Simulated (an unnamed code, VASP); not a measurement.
# GaAs (GaAsSb): VASP beside the unnamed code

Wanted: the spread between two codes on one cell, functional and k mesh. The start cell is built, not measured: As first built, before any earlier steps moved the atoms: 0 of 8 As sites hold Sb, ordered to mimic a random alloy; start cell by Vegard's rule. The cell comes out of the VASP series on this material, whose earlier steps may have relaxed, scaled or displaced it; both programs get it as it stands.

Program: the unnamed code. Level of theory: plane waves, with VASP 6.6.1 beside it; single point at LDA. Results are calculated unless marked as measured.

## 1. Set-up

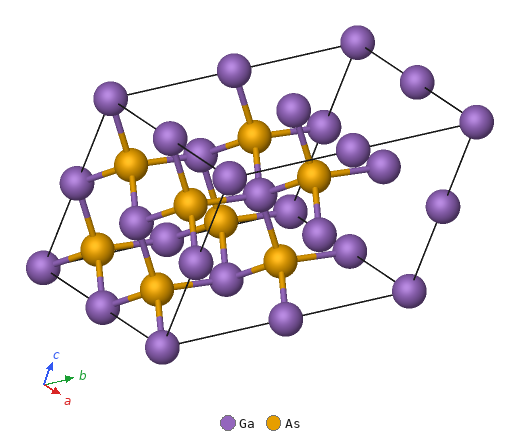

Start, viewed slightly off an axis; gallium purple, arsenic orange. Bonds to atoms that aren't drawn are left out. Some periodic images of atoms are drawn too.

## 2. The unnamed code: single point, LDA

The unnamed code runs on its default PAW (the set named soft_2) files.

A single point gives forces, pressure and levels at one fixed geometry, so differences don't come from the geometry; what else differs is listed under the comparison.

File input.yaml:

```yaml
crystal:
  lattice:
    - [0.0, 5.60594671, 5.60594671]
    - [5.60594671, 0.0, 5.60594671]
    - [5.60594671, 5.60594671, 0.0]
  atoms:
    - { symbol: Ga, position: [0.0, 0.0, 0.0] }
    - { symbol: Ga, position: [0.0, 0.0, 0.5] }
    - { symbol: Ga, position: [0.0, 0.5, 0.0] }
    - { symbol: Ga, position: [0.0, 0.5, 0.5] }
    - { symbol: Ga, position: [0.5, 0.0, 0.0] }
    - { symbol: Ga, position: [0.5, 0.0, 0.5] }
    - { symbol: Ga, position: [0.5, 0.5, 0.0] }
    - { symbol: Ga, position: [0.5, 0.5, 0.5] }
    - { symbol: As, position: [0.125, 0.125, 0.125] }
    - { symbol: As, position: [0.125, 0.125, 0.625] }
    - { symbol: As, position: [0.125, 0.625, 0.125] }
    - { symbol: As, position: [0.125, 0.625, 0.625] }
    - { symbol: As, position: [0.625, 0.125, 0.125] }
    - { symbol: As, position: [0.625, 0.125, 0.625] }
    - { symbol: As, position: [0.625, 0.625, 0.125] }
    - { symbol: As, position: [0.625, 0.625, 0.625] }
hamiltonian:
  xc: lda
  pseudopotentials: { kind: paw }
kpoints:
  mp_grid: { grid: [4, 4, 4] }
scf:
  occupations: { method: gaussian, width: 0.02 }
  n_extra_bands: 8
output:
  forces: true
  stress: true
  eigenvalues: true
  write_density: true
  write_potential: true
  elf: true
  volumetric_format: npy
```

On the command line:

```console
$ dft run input.yaml --threads 4 --pin off --max-ram 9216MiB --backend cpu --events-out ev --progress --plain --runs-dir out
```

Numbers of over 12 decimals in the logs are rounded to 6 here.

What it wrote:

```text
scf.n_extra_bands = 8 over 112 filled bands (N_el = 224.0): the run solves 120 bands
Engine: dft, aarch64-unknown-linux-gnu
Pseudopotentials: kind: paw
Pseudopotential: Ga, paw, valence charge 13, recommended cutoff 420 eV (normal), Ga.paw
Pseudopotential: As, paw, valence charge 15, recommended cutoff 420 eV (normal), As.paw
Functional definition: SPW92
  exchange = slater_x
  correlation = pw_c
Crystal: 16 atoms, lattice volume = 352.352 Å³
Basis set: ecut = 420 eV, 6855 PW (Γ)
Bands: 120, of which v1, the nominal top of the filled ones, is band 112 counted from 1 (111 counted from 0)
Symmetry: 192 space group operations
Space group: F-43m (ITA 216), of the structure as read, at distance tolerance 7.1e-5 Å
k-points: 8 of 64 (time reversal used)
Non-local potential: Ga, projectors of the file, l = 0: 2, l = 1: 2, l = 2: 3, l = 3: 1
Non-local potential: As, projectors of the file, l = 0: 2, l = 1: 2, l = 2: 3, l = 3: 1
PAW form: soft (Blöchl's): semilocal exchange-correlation on the pseudo side does not see the compensation charge
PAW frozen core: Ga, regenerated for the run's functional, and the local potential with it (the file was generated under x = pbe(κ = 0.804, μ = 0.219515), c = pbe(β = 0.066725))
PAW frozen core: As, regenerated for the run's functional, and the local potential with it (the file was generated under x = pbe(κ = 0.804, μ = 0.219515), c = pbe(β = 0.066725))
PAW one-centre angular grid: Ga, 590 points (default); XC on 64 Gauss nodes
PAW one-centre angular grid: As, 590 points (default); XC on 64 Gauss nodes
Initial density: superposition of atomic densities (neutral atoms: chi_scale 0, normalization atom), corrected by the library's trained network
Initial wavefunctions: pseudopotential atomic-orbital guess
Functional: x = slater, c = lda
SCF iter   1: F=—  HF=-67850.365553 eV  |F-HF|=—  |Δ(HF+E_count)|=         —  Δρ=5.13e-3  dr2=5.69e-2  ethr=1.77e-3  ⟨swp⟩=6.1  Hψ=3310  notcnv=0
preconditioner: auto → Resta (q_TF=auto, 2.530 Å⁻¹)  ε∞=4.3  [insulator: Δε(μ)=0.449 eV  Ē_g=13.098 eV  σ=0.020 eV  W_gap=1.00  n_scr=112 (ndim 8)  ℏωp=23.7 eV  f_vac=0.078  D(μ)=0.00/eV (n_scr^D=0)  ε∞_Penn≈4.3]
SCF iter   2: F=—  HF=-67850.340285 eV  |F-HF|=—  |Δ(HF+E_count)|=   2.53e-2  Δρ=2.83e-3  dr2=1.56e-2  ethr=2.54e-5  ⟨swp⟩=2.9  Hψ=2064  notcnv=0  defer=18
SCF iter   3: F=—  HF=-67850.338261 eV  |F-HF|=—  |Δ(HF+E_count)|=   2.02e-3  Δρ=5.59e-4  dr2=1.03e-3  ethr=6.96e-6  ⟨swp⟩=2.0  Hψ=1130  notcnv=0  defer=18
SCF iter   4: F=—  HF=-67850.338240 eV  |F-HF|=—  |Δ(HF+E_count)|=   2.05e-5  Δρ=1.76e-4  dr2=1.50e-4  ethr=4.61e-7  ⟨swp⟩=2.0  Hψ=1838  notcnv=0  defer=18
SCF iter   5: F=—  HF=-67850.338132 eV  |F-HF|=—  |Δ(HF+E_count)|=   1.09e-4  Δρ=1.03e-4  dr2=3.85e-5  ethr=6.68e-8  ⟨swp⟩=2.0  Hψ=1518  notcnv=0  defer=18
SCF iter   6: F=—  HF=-67850.338127 eV  |F-HF|=—  |Δ(HF+E_count)|=   5.14e-6  Δρ=2.18e-5  dr2=2.55e-6  ethr=1.72e-8  ⟨swp⟩=2.0  Hψ=1513  notcnv=0  defer=18
SCF iter   7: F=—  HF=-67850.338127 eV  |F-HF|=—  |Δ(HF+E_count)|=   1.40e-7  Δρ=6.55e-6  dr2=1.40e-7  ethr=1.14e-9  ⟨swp⟩=2.0  Hψ=1838  notcnv=0  defer=18
SCF iter   8: F=-67850.338127 eV  HF=-67850.338127 eV  |F-HF|=1.40e-9  |Δ(HF+E_count)|=   2.18e-8  Δρ=1.01e-6  dr2=3.03e-9  ethr=4.46e-11  ⟨swp⟩=10.2  Hψ=6175  notcnv=0
SCF 1 converged in 8 iterations: F = -67850.338127 eV  dr2 = 3.03e-9
  greatest PAW one-centre occupation: 0.999 electrons in one spin orbital (limit 2), on the As atom at site 15 (counted from 0), in its partial waves of l = 2
SCF converged after 8 iterations
Free energy (F): -67850.338127 eV
Harris-Foulkes:  -67850.338127 eV  (|F-HF|=1.40e-9)
Internal energy: -67850.338127 eV  (E = F + TS)
E sigma→0 (E₀):  -67850.338127 eV
Fermi energy:    8.459064 eV
--- Per-component energies (eV) ---
  E_band       = -2523.489846
  E_kinetic    = 1767.298399
  E_local      = -31118.757184  (includes V_loc(G=0)·N_el)
  E_nonlocal   = -1908.463112
  E_hartree    = 15672.764387
  E_xc         = -1186.341236
  E_vxc        = -1110.974079  (∫ρ·V_xc dr)
  E_paw        = -29333.536751  (= ΣΔE_a)
  E_vpaw       = -1498.125887  (= ΣTr[D̂ρ^β])
  E_aug_tail   = -0.000841  (compensation charges beyond the density's cutoff)
  E_ewald      = -21773.731469
  E_core_change = 30.429680  (= ΣΔE_core)
  E_smearing   = -0.000000  (= −TS)
  E_closure    = -0.000000  (closes the sum)
  Σ components = -67850.338127   (vs F -67850.338127, Δ=0.00e0)
--- Forces (eV/Å), atoms counted from 1 ---
  atom   1  Ga     0.00000000     0.00000000    -0.00000000
  atom   2  Ga     0.00000000    -0.00000000    -0.00000000
  atom   3  Ga     0.00000000    -0.00000000     0.00000000
  atom   4  Ga     0.00000000     0.00000000     0.00000000
  atom   5  Ga     0.00000000    -0.00000000     0.00000000
  atom   6  Ga     0.00000000    -0.00000000    -0.00000000
  atom   7  Ga     0.00000000    -0.00000000     0.00000000
  atom   8  Ga     0.00000000    -0.00000000    -0.00000000
  atom   9  As    -0.00000000     0.00000000     0.00000000
  atom  10  As    -0.00000000     0.00000000    -0.00000000
  atom  11  As    -0.00000000     0.00000000     0.00000000
  atom  12  As    -0.00000000     0.00000000     0.00000000
  atom  13  As    -0.00000000    -0.00000000    -0.00000000
  atom  14  As    -0.00000000     0.00000000    -0.00000000
  atom  15  As    -0.00000000    -0.00000000    -0.00000000
  atom  16  As    -0.00000000    -0.00000000    -0.00000000
  max |Σ_I F_I| component: 7.24e-16 eV/Å
--- Stress (GPa, compression-positive) ---
       -0.135341      -0.000000       0.000000
        0.000000      -0.135341       0.000000
       -0.000000      -0.000000      -0.135341
  P = ⅓ Tr σ = -0.1353 GPa (-1.353 kbar)
--- Band table (eV; the first three rows and the last of 8) ---
  k-point 0: bands = [... 108 lower, 7.0383, 8.2213, 8.2213, 8.2213, 8.6959, 9.1390, 9.1390, 9.1390, ... 4 higher]
  k-point 1: bands = [... 108 lower, 7.1642, 7.1642, 7.9741, 7.9741, 9.2661, 9.7818, 9.7925, 9.7925, ... 4 higher]
  k-point 2: bands = [... 108 lower, 7.5156, 7.5156, 7.5156, 7.5156, 9.6057, 9.6057, 10.3205, 10.3205, ... 4 higher]
  k-point 7: bands = [... 108 lower, 6.8684, 6.8684, 6.8684, 6.8684, 11.2381, 11.2381, 11.2381, 11.2381, ... 4 higher]
```

Elapsed: 11 s, on 4 threads of Arm Neoverse V2, shared host; peak memory 1.2 GiB.

In the SCF lines HF is the Harris–Foulkes energy and dr2 the Hartree energy of the density residual, in eV; the loop may stop once dr2 is under the threshold and the program's other checks hold. Hψ counts applications of the Hamiltonian.

The run ends at a pressure of -0.14 GPa.

(Part 1 of 2 ends here.)

[Lines on the potential files, build, host, timing and source positions are cut from VASP's logs without a mark.]

[Logs are printed without paths, hosts, clocks, repeated set-up lines and the standing remarks that a program may print on its own settings, such as how far it seeks lower states.]

[Hosts, paths, dates, database ids (printed as entryN), source tags and the programs' standing remarks are cut or masked in the printed files.]
